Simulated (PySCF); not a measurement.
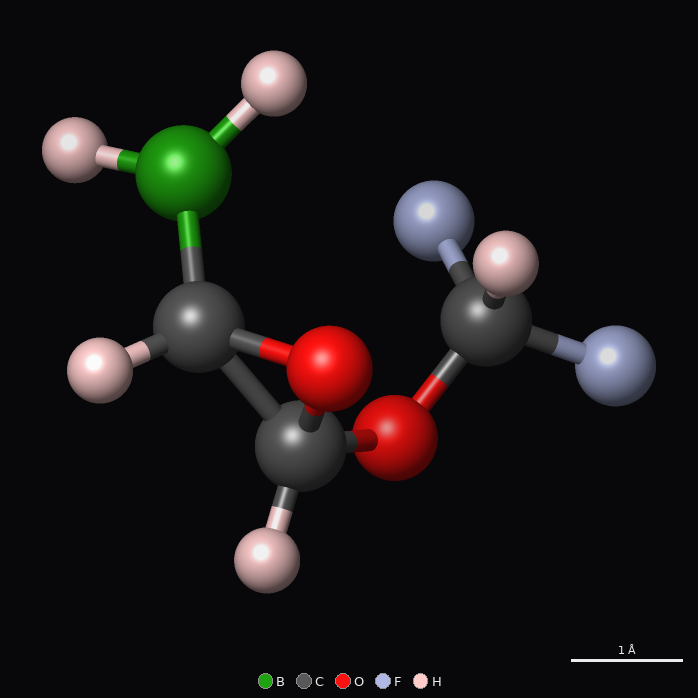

Every bond is drawn as one stick, whatever its order.

Computed geometry: GFN2-xTB optimisation. No frequency run is at hand to confirm it as a minimum.

Count the atoms of each element.

Answer. C₃H₅BF₂O₂, 13 atoms: 3 carbon, 5 hydrogen, 1 boron, 2 fluorine and 2 oxygen.

Describe its rings.

Answer. Independent rings (smallest set): 1 of 3 members.

Write the SMILES.

Answer. B[C@@H]1O[C@@H]1OC(F)F

What is the point group of this geometry?

Answer. C1.

How many bonds of each kind are drawn?

Answer. 4 C–O, 3 C–H, 2 C–F, 2 B–H, 1 C–B, 1 C–C.

More results for the same structure follow; atom numbers are the same in all pictures, views and colours differ.

### Geometry

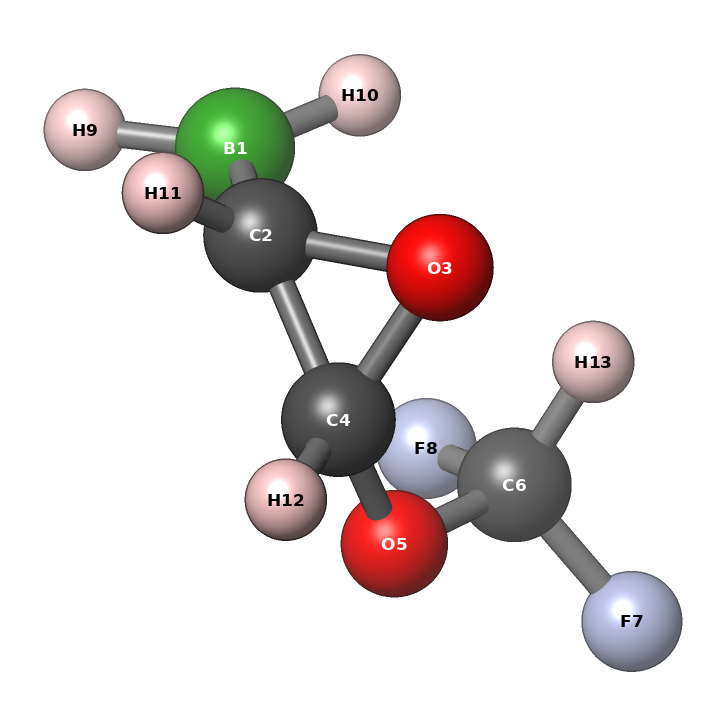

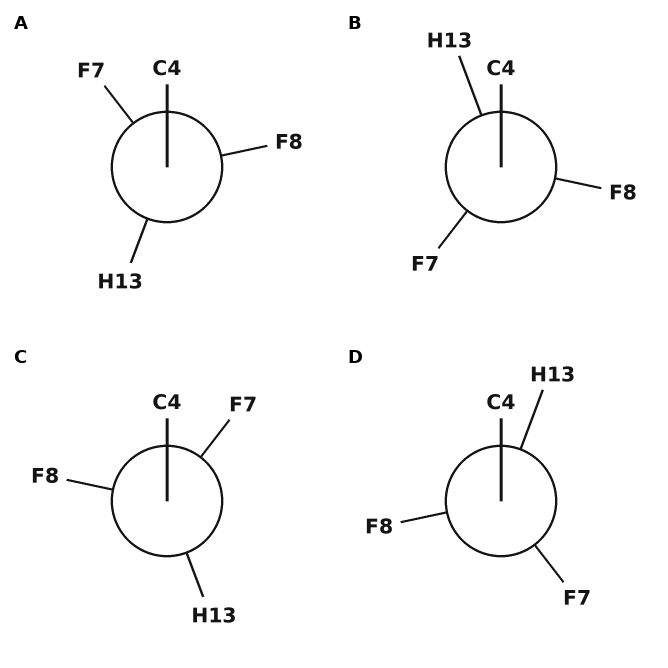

Depth is shown by fading: the farther an atom, the more it takes the colour of the background. Bonds that would overlap in a projection are set slightly apart. No frequency run is at hand to confirm it as a minimum.

Which Newman projection shows the view along O5–C6, with O5 in front?

Answer. D. The torsion angle C4–O5–C6–F7 is 142°, anticlinal.

### Electronic properties

No frequency run is at hand to confirm it as a minimum. Level of theory: B3LYP/pcJ-1, gas phase (PySCF 2.14.0).

Predict the main results.

- dipole moment: 2.64 D
- HOMO energy (Kohn–Sham orbital): −8.32 eV
- LUMO energy (Kohn–Sham orbital): −2.26 eV
- HOMO–LUMO gap: 6.07 eV

### Quadrupole coupling

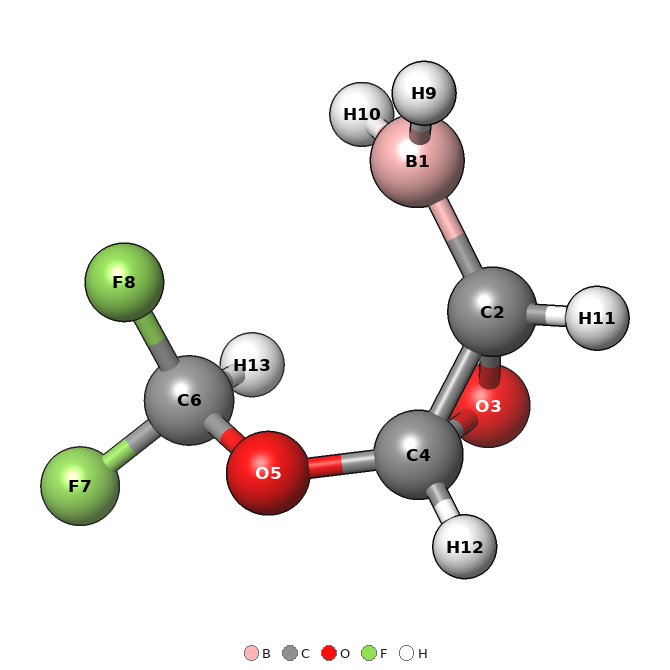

No frequency run is at hand to confirm it as a minimum. Electric field gradients from the ground-state density, B3LYP/pcJ-1 (PySCF 2.14.0), non-relativistic apart from any core potentials.

Give the largest field-gradient component, the quadrupole coupling constant and the asymmetry for 11B at B1 (Q = 40.59 mb), 17O at O3 (Q = −25.6 mb), 17O at O5 (Q = −25.6 mb), 2H at H9 (Q = 2.86 mb), 2H at H10 (Q = 2.86 mb).

```tsv
atom	V_zz (a.u.)	e²qQ/h (MHz)	η
B1	0.620	5.92	0.09
O3	−2.049	12.33	0.11
O5	1.882	−11.32	0.77
H9	0.237	0.160	0.12
H10	0.237	0.159	0.12
```

### Spin–spin coupling

No frequency run is at hand to confirm it as a minimum. Method: B3LYP/pcJ-1 indirect spin-spin coupling, non-relativistic, gas phase (PySCF 2.14.0). Isotopes: 11B, 13C, 19F, 1H, 17O.

Give the spin–spin coupling constants of these pairs, with the number of bonds between them: B1/H10, B1/C2, C6/F8, C6/F7, B1/H11, B1/C4, O5/F8, O5/F7, F7/F8, F7/H13, F8/H13.

| pair | bonds apart | J (Hz) |
| --- | --- | --- |
| B1, H10 | 1 | 141.7 |
| B1, C2 | 1 | 67.1 |
| C6, F8 | 1 | −315.6 |
| C6, F7 | 1 | −311.6 |
| B1, H11 | 2 | 5.7 |
| B1, C4 | 2 | −1.2 |
| O5, F8 | 2 | −28.4 |
| O5, F7 | 2 | −42.7 |
| F7, F8 | 2 | 148.7 |
| F7, H13 | 2 | 71.3 |
| F8, H13 | 2 | 84.9 |

Density functionals are unreliable for couplings to fluorine, so those rows may be far off.

The geometry is semi-empirical. Around B such bond lengths and angles can be off by a tenth of an ångström or more and by several degrees, and values that hang on the shape move with them.

Timing: the B3LYP/pcJ-1 indirect spin-spin coupling run behind this (13 atoms in its input) needed 1.9 min on one thread of Arm Neoverse N1, with a peak memory of 1 GiB. The host was shared with other jobs.
